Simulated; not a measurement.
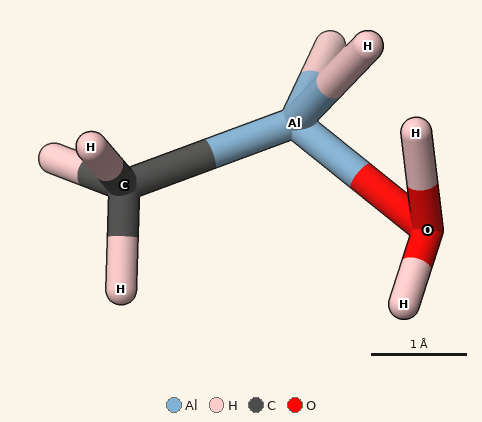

Fig. 1: The starting structure (stick view, seen at an oblique angle). Sticks mark near contacts. Bond lengths as drawn: Al–C 1.96 Å, Al–H 1.59 to 1.80 Å, Al–O 1.89 Å, C–H 1.10 Å and H–O 0.97 to 1.25 Å.

Run report: CH$_{7}$AlO, molecular dynamics (part 1 of 3)

System: CH$_{7}$AlO.
Method: RKS PBE0/6-31G*.

It belongs to a series of runs on one base structure; here: dynamics from the highest image of the converged band.

### Input
```yaml
crystal:
  periodic: [false, false, false]
  atoms:
    - { symbol: Al, position_ang: [0.051722, -0.334916, -0.157278] }
    - { symbol: H, position_ang: [-0.018451, 0.016328, 1.602058] }
    - { symbol: H, position_ang: [1.467209, 0.129861, -0.70819] }
    - { symbol: C, position_ang: [-1.680853, 0.002884, -1.014204] }
    - { symbol: H, position_ang: [-2.197029, -0.924162, -1.298046] }
    - { symbol: H, position_ang: [-2.359098, 0.556818, -0.353831] }
    - { symbol: H, position_ang: [-1.563353, 0.595705, -1.929126] }
    - { symbol: O, position_ang: [0.155762, -2.001422, 0.731893] }
    - { symbol: H, position_ang: [-0.652868, -2.533776, 0.75018] }
    - { symbol: H, position_ang: [0.032562, -1.032421, 1.514844] }
basis:
  gaussian: { orbitals: "6-31G*" }
hamiltonian:
  xc: pbe0
md:
  timestep: 0.5
  n_steps: 200
  ensemble: nve
  temperature: 100.0
  initial_velocities: maxwell_boltzmann
  seed: 10718
```

Hardware: 1 thread of Arm Neoverse V1, 24 GiB of memory available, shared host.

Launch command:
```bash
dft run input.yaml --threads 1 --pin off --max-ram 2048MiB --backend cpu --events-out ev --progress --plain --runs-dir out
```

### What the program printed
```
Engine: dft, aarch64-unknown-linux-gnu
Functional definition: PBE0
  parameter a = 0.25
  parameter kappa = 0.804
  parameter beta = 0.06672455060314922
  exchange = (1 - a)*pbe_x(kappa = kappa, mu = beta*pi^2/3) + a*exact_x
  correlation = pbe_c(beta = beta)
711 factors; integrals over basis functions are off by at most 5.5e-4 eV
mean field evaluation 1: about -9780.3985 eV, gradient 5.8e1 eV
mean field evaluation 2: about -9774.1550 eV, gradient 8.0e1 eV
mean field evaluation 4: about -9787.1434 eV, gradient 2.9e0 eV
mean field evaluation 8: about -9787.1679 eV, gradient 4.0e-2 eV
mean field -9787.16787833 eV, -359.6717855481 hartree, gradient 2.5e-5 eV, S^2 0.000000; 0 other end points of the search recorded, 0 dependent functions left out
the calculation of the forces begins
reference -9787.16790813 eV, -359.6717866432 hartree; 17, 17 occupied and 46, 46 virtual orbitals, 711 factors
md step     0: t =     0.00 fs  T =   100.0 K  F+E_penalty+E_count = -9787.16787833 eV  E_kin = 0.103408 eV  conserved = -9787.06447033 eV  (23 SCF iters)
these checks for a lower state are left out or cut short: starts, cluster_reference, orbital_swaps, neighbouring_geometries, increment
711 factors; integrals over basis functions are off by at most 5.5e-4 eV
mean field evaluation 16: about -9787.1599 eV, gradient 1.3e-3 eV
mean field -9787.16501571 eV, -359.6716803486 hartree, gradient 6.3e-5 eV, S^2 0.000000; 0 other end points of the search recorded, 0 dependent functions left out
the calculation of the forces begins
reference -9787.16504553 eV, -359.6716814445 hartree; 17, 17 occupied and 46, 46 virtual orbitals, 711 factors
md step     1: t =     0.50 fs  T =    97.3 K  F+E_penalty+E_count = -9787.16501571 eV  E_kin = 0.100612 eV  conserved = -9787.06440332 eV  (25 SCF iters)
[... from here on the SCF iterations and repeated set-up lines of each step are left out, up to the last step ...]
md step     2: t =     1.00 fs  T =    90.3 K  F+E_penalty+E_count = -9787.15762854 eV  E_kin = 0.093375 eV  conserved = -9787.06425372 eV  (23 SCF iters)
md step     3: t =     1.50 fs  T =    81.2 K  F+E_penalty+E_count = -9787.14800540 eV  E_kin = 0.083924 eV  conserved = -9787.06408123 eV  (23 SCF iters)
md step     4: t =     2.00 fs  T =    72.4 K  F+E_penalty+E_count = -9787.13880580 eV  E_kin = 0.074854 eV  conserved = -9787.06395190 eV  (22 SCF iters)
md step     5: t =     2.50 fs  T =    65.9 K  F+E_penalty+E_count = -9787.13204394 eV  E_kin = 0.068138 eV  conserved = -9787.06390589 eV  (22 SCF iters)
md step     6: t =     3.00 fs  T =    62.4 K  F+E_penalty+E_count = -9787.12846487 eV  E_kin = 0.064525 eV  conserved = -9787.06394003 eV  (22 SCF iters)
md step     7: t =     3.50 fs  T =    61.5 K  F+E_penalty+E_count = -9787.12757719 eV  E_kin = 0.063560 eV  conserved = -9787.06401726 eV  (21 SCF iters)
md step     8: t =     4.00 fs  T =    62.0 K  F+E_penalty+E_count = -9787.12820673 eV  E_kin = 0.064113 eV  conserved = -9787.06409361 eV  (22 SCF iters)
md step     9: t =     4.50 fs  T =    62.9 K  F+E_penalty+E_count = -9787.12917750 eV  E_kin = 0.065038 eV  conserved = -9787.06413955 eV  (22 SCF iters)
md step    10: t =     5.00 fs  T =    63.5 K  F+E_penalty+E_count = -9787.12978380 eV  E_kin = 0.065638 eV  conserved = -9787.06414596 eV  (23 SCF iters)
md step    11: t =     5.50 fs  T =    63.7 K  F+E_penalty+E_count = -9787.12994956 eV  E_kin = 0.065832 eV  conserved = -9787.06411790 eV  (23 SCF iters)
md step    12: t =     6.00 fs  T =    63.9 K  F+E_penalty+E_count = -9787.13015345 eV  E_kin = 0.066086 eV  conserved = -9787.06406696 eV  (23 SCF iters)
md step    13: t =     6.50 fs  T =    65.0 K  F+E_penalty+E_count = -9787.13122928 eV  E_kin = 0.067219 eV  conserved = -9787.06400982 eV  (23 SCF iters)
md step    14: t =     7.00 fs  T =    67.8 K  F+E_penalty+E_count = -9787.13409007 eV  E_kin = 0.070124 eV  conserved = -9787.06396652 eV  (23 SCF iters)
md step    15: t =     7.50 fs  T =    73.0 K  F+E_penalty+E_count = -9787.13940853 eV  E_kin = 0.075453 eV  conserved = -9787.06395540 eV  (23 SCF iters)
md step    16: t =     8.00 fs  T =    80.6 K  F+E_penalty+E_count = -9787.14734170 eV  E_kin = 0.083359 eV  conserved = -9787.06398264 eV  (25 SCF iters)
md step    17: t =     8.50 fs  T =    90.3 K  F+E_penalty+E_count = -9787.15745849 eV  E_kin = 0.093425 eV  conserved = -9787.06403306 eV  (25 SCF iters)
md step    18: t =     9.00 fs  T =   101.5 K  F+E_penalty+E_count = -9787.16898713 eV  E_kin = 0.104912 eV  conserved = -9787.06407509 eV  (25 SCF iters)
md step    19: t =     9.50 fs  T =   113.3 K  F+E_penalty+E_count = -9787.18129333 eV  E_kin = 0.117212 eV  conserved = -9787.06408152 eV  (24 SCF iters)
md step    20: t =    10.00 fs  T =   125.9 K  F+E_penalty+E_count = -9787.19428138 eV  E_kin = 0.130231 eV  conserved = -9787.06405083 eV  (25 SCF iters)
md step    21: t =    10.50 fs  T =   139.6 K  F+E_penalty+E_count = -9787.20841499 eV  E_kin = 0.144406 eV  conserved = -9787.06400856 eV  (24 SCF iters)
md step    22: t =    11.00 fs  T =   155.1 K  F+E_penalty+E_count = -9787.22434707 eV  E_kin = 0.160361 eV  conserved = -9787.06398582 eV  (24 SCF iters)
md step    23: t =    11.50 fs  T =   172.6 K  F+E_penalty+E_count = -9787.24247412 eV  E_kin = 0.178479 eV  conserved = -9787.06399490 eV  (24 SCF iters)
md step    24: t =    12.00 fs  T =   192.2 K  F+E_penalty+E_count = -9787.26276169 eV  E_kin = 0.198735 eV  conserved = -9787.06402672 eV  (24 SCF iters)
md step    25: t =    12.50 fs  T =   213.6 K  F+E_penalty+E_count = -9787.28489401 eV  E_kin = 0.220829 eV  conserved = -9787.06406538 eV  (24 SCF iters)
md step    26: t =    13.00 fs  T =   236.4 K  F+E_penalty+E_count = -9787.30853230 eV  E_kin = 0.244431 eV  conserved = -9787.06410151 eV  (24 SCF iters)
md step    27: t =    13.50 fs  T =   260.5 K  F+E_penalty+E_count = -9787.33348154 eV  E_kin = 0.269353 eV  conserved = -9787.06412882 eV  (24 SCF iters)
md step    28: t =    14.00 fs  T =   285.9 K  F+E_penalty+E_count = -9787.35979513 eV  E_kin = 0.295662 eV  conserved = -9787.06413279 eV  (24 SCF iters)
md step    29: t =    14.50 fs  T =   313.2 K  F+E_penalty+E_count = -9787.38795665 eV  E_kin = 0.323863 eV  conserved = -9787.06409376 eV  (24 SCF iters)
md step    30: t =    15.00 fs  T =   343.3 K  F+E_penalty+E_count = -9787.41906697 eV  E_kin = 0.355048 eV  conserved = -9787.06401906 eV  (24 SCF iters)
md step    31: t =    15.50 fs  T =   377.8 K  F+E_penalty+E_count = -9787.45459929 eV  E_kin = 0.390626 eV  conserved = -9787.06397369 eV  (24 SCF iters)
md step    32: t =    16.00 fs  T =   417.1 K  F+E_penalty+E_count = -9787.49535692 eV  E_kin = 0.431306 eV  conserved = -9787.06405066 eV  (24 SCF iters)
md step    33: t =    16.50 fs  T =   460.2 K  F+E_penalty+E_count = -9787.54013943 eV  E_kin = 0.475866 eV  conserved = -9787.06427314 eV  (24 SCF iters)
md step    34: t =    17.00 fs  T =   503.8 K  F+E_penalty+E_count = -9787.58550535 eV  E_kin = 0.520972 eV  conserved = -9787.06453330 eV  (24 SCF iters)
md step    35: t =    17.50 fs  T =   544.2 K  F+E_penalty+E_count = -9787.62743136 eV  E_kin = 0.562767 eV  conserved = -9787.06466451 eV  (24 SCF iters)
md step    36: t =    18.00 fs  T =   579.5 K  F+E_penalty+E_count = -9787.66379995 eV  E_kin = 0.599217 eV  conserved = -9787.06458247 eV  (24 SCF iters)
md step    37: t =    18.50 fs  T =   610.5 K  F+E_penalty+E_count = -9787.69568777 eV  E_kin = 0.631340 eV  conserved = -9787.06434825 eV  (24 SCF iters)
md step    38: t =    19.00 fs  T =   640.6 K  F+E_penalty+E_count = -9787.72650484 eV  E_kin = 0.662395 eV  conserved = -9787.06410982 eV  (24 SCF iters)
md step    39: t =    19.50 fs  T =   672.9 K  F+E_penalty+E_count = -9787.75979063 eV  E_kin = 0.695793 eV  conserved = -9787.06399767 eV  (24 SCF iters)
md step    40: t =    20.00 fs  T =   709.0 K  F+E_penalty+E_count = -9787.79720742 eV  E_kin = 0.733147 eV  conserved = -9787.06406085 eV  (24 SCF iters)
md step    41: t =    20.50 fs  T =   748.0 K  F+E_penalty+E_count = -9787.83773180 eV  E_kin = 0.773462 eV  conserved = -9787.06427013 eV  (24 SCF iters)
md step    42: t =    21.00 fs  T =   786.7 K  F+E_penalty+E_count = -9787.87806930 eV  E_kin = 0.813515 eV  conserved = -9787.06455394 eV  (24 SCF iters)
md step    43: t =    21.50 fs  T =   821.0 K  F+E_penalty+E_count = -9787.91379836 eV  E_kin = 0.848978 eV  conserved = -9787.06482051 eV  (23 SCF iters)
md step    44: t =    22.00 fs  T =   847.1 K  F+E_penalty+E_count = -9787.94089544 eV  E_kin = 0.875939 eV  conserved = -9787.06495596 eV  (24 SCF iters)
md step    45: t =    22.50 fs  T =   863.3 K  F+E_penalty+E_count = -9787.95756038 eV  E_kin = 0.892714 eV  conserved = -9787.06484640 eV  (24 SCF iters)
md step    46: t =    23.00 fs  T =   871.7 K  F+E_penalty+E_count = -9787.96588115 eV  E_kin = 0.901409 eV  conserved = -9787.06447178 eV  (24 SCF iters)
md step    47: t =    23.50 fs  T =   877.9 K  F+E_penalty+E_count = -9787.97189076 eV  E_kin = 0.907870 eV  conserved = -9787.06402117 eV  (24 SCF iters)
md step    48: t =    24.00 fs  T =   888.4 K  F+E_penalty+E_count = -9787.98251944 eV  E_kin = 0.918689 eV  conserved = -9787.06383044 eV  (25 SCF iters)
md step    49: t =    24.50 fs  T =   905.7 K  F+E_penalty+E_count = -9788.00060927 eV  E_kin = 0.936531 eV  conserved = -9787.06407783 eV  (24 SCF iters)
md step    50: t =    25.00 fs  T =   926.2 K  F+E_penalty+E_count = -9788.02238032 eV  E_kin = 0.957807 eV  conserved = -9787.06457283 eV  (24 SCF iters)
md step    51: t =    25.50 fs  T =   943.2 K  F+E_penalty+E_count = -9788.04024309 eV  E_kin = 0.975299 eV  conserved = -9787.06494376 eV  (24 SCF iters)
md step    52: t =    26.00 fs  T =   950.9 K  F+E_penalty+E_count = -9788.04832745 eV  E_kin = 0.983353 eV  conserved = -9787.06497446 eV  (24 SCF iters)
md step    53: t =    26.50 fs  T =   948.8 K  F+E_penalty+E_count = -9788.04588915 eV  E_kin = 0.981179 eV  conserved = -9787.06471012 eV  (24 SCF iters)
md step    54: t =    27.00 fs  T =   940.4 K  F+E_penalty+E_count = -9788.03681956 eV  E_kin = 0.972479 eV  conserved = -9787.06434034 eV  (24 SCF iters)
md step    55: t =    27.50 fs  T =   931.0 K  F+E_penalty+E_count = -9788.02679716 eV  E_kin = 0.962741 eV  conserved = -9787.06405644 eV  (24 SCF iters)
md step    56: t =    28.00 fs  T =   924.8 K  F+E_penalty+E_count = -9788.02026440 eV  E_kin = 0.956290 eV  conserved = -9787.06397425 eV  (24 SCF iters)
md step    57: t =    28.50 fs  T =   923.0 K  F+E_penalty+E_count = -9788.01854599 eV  E_kin = 0.954435 eV  conserved = -9787.06411107 eV  (24 SCF iters)
md step    58: t =    29.00 fs  T =   923.7 K  F+E_penalty+E_count = -9788.01955193 eV  E_kin = 0.955162 eV  conserved = -9787.06439016 eV  (24 SCF iters)
md step    59: t =    29.50 fs  T =   922.9 K  F+E_penalty+E_count = -9788.01903314 eV  E_kin = 0.954378 eV  conserved = -9787.06465475 eV  (25 SCF iters)
md step    60: t =    30.00 fs  T =   917.1 K  F+E_penalty+E_count = -9788.01309799 eV  E_kin = 0.948384 eV  conserved = -9787.06471375 eV  (24 SCF iters)
md step    61: t =    30.50 fs  T =   905.8 K  F+E_penalty+E_count = -9788.00112944 eV  E_kin = 0.936667 eV  conserved = -9787.06446260 eV  (24 SCF iters)
md step    62: t =    31.00 fs  T =   892.7 K  F+E_penalty+E_count = -9787.98718011 eV  E_kin = 0.923142 eV  conserved = -9787.06403785 eV  (24 SCF iters)
md step    63: t =    31.50 fs  T =   883.8 K  F+E_penalty+E_count = -9787.97771955 eV  E_kin = 0.913929 eV  conserved = -9787.06379102 eV  (22 SCF iters)
md step    64: t =    32.00 fs  T =   882.4 K  F+E_penalty+E_count = -9787.97641433 eV  E_kin = 0.912452 eV  conserved = -9787.06396238 eV  (22 SCF iters)
md step    65: t =    32.50 fs  T =   886.1 K  F+E_penalty+E_count = -9787.98067567 eV  E_kin = 0.916272 eV  conserved = -9787.06440339 eV  (24 SCF iters)
md step    66: t =    33.00 fs  T =   888.8 K  F+E_penalty+E_count = -9787.98380984 eV  E_kin = 0.919068 eV  conserved = -9787.06474192 eV  (24 SCF iters)
md step    67: t =    33.50 fs  T =   885.6 K  F+E_penalty+E_count = -9787.98050426 eV  E_kin = 0.915752 eV  conserved = -9787.06475187 eV  (24 SCF iters)
md step    68: t =    34.00 fs  T =   876.1 K  F+E_penalty+E_count = -9787.97040429 eV  E_kin = 0.905938 eV  conserved = -9787.06446606 eV  (24 SCF iters)
md step    69: t =    34.50 fs  T =   864.2 K  F+E_penalty+E_count = -9787.95776737 eV  E_kin = 0.893698 eV  conserved = -9787.06406974 eV  (24 SCF iters)
md step    70: t =    35.00 fs  T =   855.8 K  F+E_penalty+E_count = -9787.94870687 eV  E_kin = 0.884954 eV  conserved = -9787.06375322 eV  (22 SCF iters)
md step    71: t =    35.50 fs  T =   855.4 K  F+E_penalty+E_count = -9787.94815714 eV  E_kin = 0.884504 eV  conserved = -9787.06365319 eV  (22 SCF iters)
md step    72: t =    36.00 fs  T =   864.4 K  F+E_penalty+E_count = -9787.95765169 eV  E_kin = 0.893825 eV  conserved = -9787.06382662 eV  (22 SCF iters)
md step    73: t =    36.50 fs  T =   880.2 K  F+E_penalty+E_count = -9787.97444074 eV  E_kin = 0.910220 eV  conserved = -9787.06422054 eV  (22 SCF iters)
md step    74: t =    37.00 fs  T =   897.2 K  F+E_penalty+E_count = -9787.99241757 eV  E_kin = 0.927764 eV  conserved = -9787.06465361 eV  (24 SCF iters)
md step    75: t =    37.50 fs  T =   909.2 K  F+E_penalty+E_count = -9788.00502288 eV  E_kin = 0.940155 eV  conserved = -9787.06486819 eV  (24 SCF iters)
md step    76: t =    38.00 fs  T =   913.3 K  F+E_penalty+E_count = -9788.00916907 eV  E_kin = 0.944475 eV  conserved = -9787.06469441 eV  (24 SCF iters)
md step    77: t =    38.50 fs  T =   912.3 K  F+E_penalty+E_count = -9788.00763395 eV  E_kin = 0.943389 eV  conserved = -9787.06424523 eV  (24 SCF iters)
md step    78: t =    39.00 fs  T =   912.2 K  F+E_penalty+E_count = -9788.00719441 eV  E_kin = 0.943299 eV  conserved = -9787.06389532 eV  (24 SCF iters)
md step    79: t =    39.50 fs  T =   917.9 K  F+E_penalty+E_count = -9788.01307864 eV  E_kin = 0.949147 eV  conserved = -9787.06393200 eV  (24 SCF iters)
md step    80: t =    40.00 fs  T =   928.9 K  F+E_penalty+E_count = -9788.02478576 eV  E_kin = 0.960527 eV  conserved = -9787.06425909 eV  (25 SCF iters)
md step    81: t =    40.50 fs  T =   940.8 K  F+E_penalty+E_count = -9788.03739272 eV  E_kin = 0.972837 eV  conserved = -9787.06455579 eV  (24 SCF iters)
md step    82: t =    41.00 fs  T =   949.2 K  F+E_penalty+E_count = -9788.04621804 eV  E_kin = 0.981589 eV  conserved = -9787.06462907 eV  (24 SCF iters)
md step    83: t =    41.50 fs  T =   952.9 K  F+E_penalty+E_count = -9788.04985763 eV  E_kin = 0.985343 eV  conserved = -9787.06451488 eV  (24 SCF iters)
md step    84: t =    42.00 fs  T =   953.0 K  F+E_penalty+E_count = -9788.04986421 eV  E_kin = 0.985516 eV  conserved = -9787.06434799 eV  (24 SCF iters)
md step    85: t =    42.50 fs  T =   952.1 K  F+E_penalty+E_count = -9788.04875922 eV  E_kin = 0.984522 eV  conserved = -9787.06423726 eV  (24 SCF iters)
md step    86: t =    43.00 fs  T =   951.6 K  F+E_penalty+E_count = -9788.04827572 eV  E_kin = 0.984043 eV  conserved = -9787.06423302 eV  (24 SCF iters)
md step    87: t =    43.50 fs  T =   951.7 K  F+E_penalty+E_count = -9788.04847677 eV  E_kin = 0.984136 eV  conserved = -9787.06434069 eV  (24 SCF iters)
md step    88: t =    44.00 fs  T =   950.7 K  F+E_penalty+E_count = -9788.04765991 eV  E_kin = 0.983137 eV  conserved = -9787.06452297 eV  (24 SCF iters)
md step    89: t =    44.50 fs  T =   946.1 K  F+E_penalty+E_count = -9788.04303123 eV  E_kin = 0.978350 eV  conserved = -9787.06468127 eV  (24 SCF iters)
```
